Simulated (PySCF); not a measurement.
## Run report: Mo²⁺, atomic calculation

Mo²⁺, configuration 1s2 2s2 2p6 3s2 3p6 3d10 4s2 4p6 4d4, multiplicity 5. Computed at this level: unrestricted HF, x2c-QZVPPall, spin-free X2C-1e, Gaussian nucleus (PySCF).

Input:
```python
from pyscf import gto, scf, dft, mp, cc
import basis_set_exchange as bse
mol = gto.M(atom="Mo 0 0 0", charge=2, spin=4, symmetry="D2h",
            basis=gto.basis.parse(bse.get_basis("x2c-QZVPPall", elements=["Mo"], fmt="nwchem")),
            nucmod="G")
mf = scf.UHF(mol).sfx2c1e()
mf.irrep_nelec = {'Ag': (7, 6), 'B1g': (2, 1), 'B2g': (2, 1), 'B3g': (2, 1), 'B1u': (3, 3), 'B2u': (3, 3), 'B3u': (3, 3)}
mf.kernel()
```

The script is an equivalent of what the driver set up; the driver started from orbitals of its own, so the log can be shorter than this script's would be, and it computed the properties (radii, ⟨L²⟩, response) afterwards. It held the occupations shell by shell, which the script's counts by irreducible representation don't always enforce.

Hardware: 1 CPU thread, shared host.

The program's output (extracts):
```
damping factor = 0
level_shift factor = 0
DIIS = <class 'pyscf.scf.diis.CDIIS'>
diis_start_cycle = 1
diis_space = 10
diis_damp = 0
SCF conv_tol = 1e-09
SCF conv_tol_grad = None
number electrons alpha = 22  beta = 18
cycle= 1 E= -4045.45664165592  delta_E= -0.00476  |g|= 0.0254  |ddm|= 0.0364
cycle= 2 E= -4045.4568438202  delta_E= -0.000202  |g|= 0.00605  |ddm|= 0.00833
cycle= 3 E= -4045.45685770544  delta_E= -1.39e-05  |g|= 0.000707  |ddm|= 0.00405
cycle= 4 E= -4045.45685825779  delta_E= -5.52e-07  |g|= 0.000374  |ddm|= 0.00127
cycle= 5 E= -4045.45685860951  delta_E= -3.52e-07  |g|= 0.000217  |ddm|= 0.00124
cycle= 6 E= -4045.45685883804  delta_E= -2.29e-07  |g|= 5.29e-05  |ddm|= 0.00172
cycle= 7 E= -4045.45685884796  delta_E= -9.92e-09  |g|= 6.33e-06  |ddm|= 0.000407
cycle= 8 E= -4045.45685884802  delta_E= -5.68e-11  |g|= 1.02e-06  |ddm|= 2.87e-05
converged SCF energy = -4045.45685884802  <S^2> = 6.0034818  2S+1 = 5.0013925
```

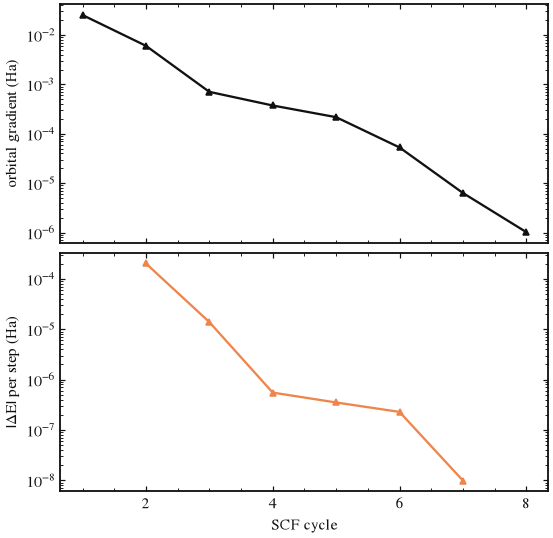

*Convergence: orbital gradient and change of the energy from step to step (the smallest changes aren't drawn) against the SCF cycle.*

The residual falls at every step. It goes from 0.025 to 1.0×10⁻⁶ in 8 steps.

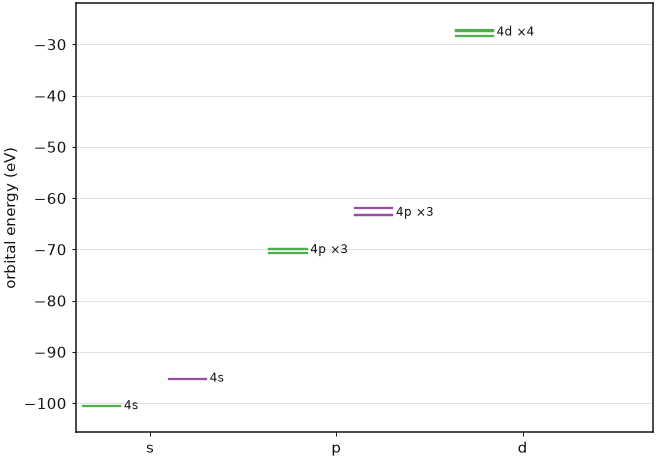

*Orbital energies of the mean field, from the top down to −100.6 eV, by angular momentum, α spin at the left of each column and β at the right; ×n counts the orbitals under one label.*

The highest filled orbital is 4d α at −27.1 eV, the lowest empty one d α at −14.0 eV.

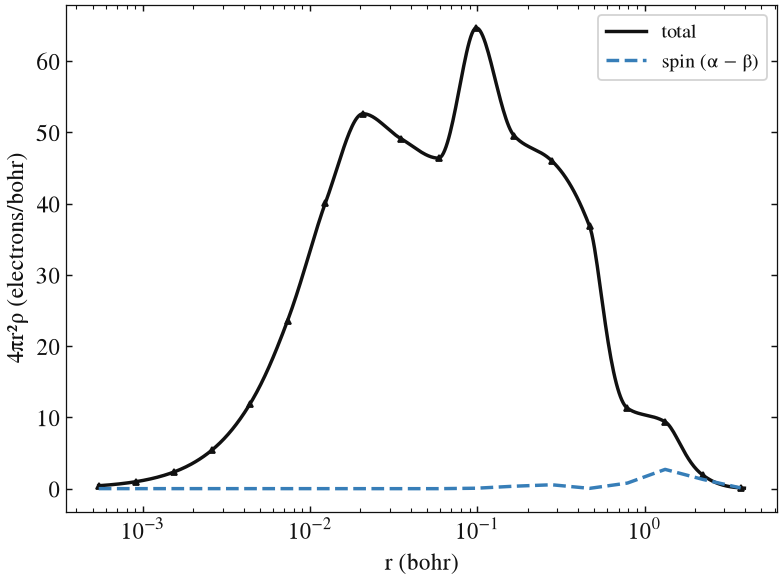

*Spherically averaged radial density 4πr²ρ of the mean field and its spin part; markers are the stored points, which are sparse, and the line is a monotone interpolation between them.*

The largest stored value is 64.7 electrons/bohr at r = 0.099 bohr. Root-mean-square radii of the shells: 3d 0.453, 3s 0.456, 3p 0.462, 4s 1.18, 4p 1.32, 4d 1.84 bohr.

Results in brief:

```
      quantity                    value
       outcome                converged
  total energy       −4045.4569 hartree
          ⟨S²⟩                    6.003
          ⟨L²⟩                     6.03
SCF iterations                        8
      CPU time  3.1 s (integrals apart)
```

Remarks:

Radii and densities are those of the two-component orbitals, without the picture-change correction, so the innermost s shells come out slightly too small (about 1 % for 1s near Z = 40, more for heavier atoms).
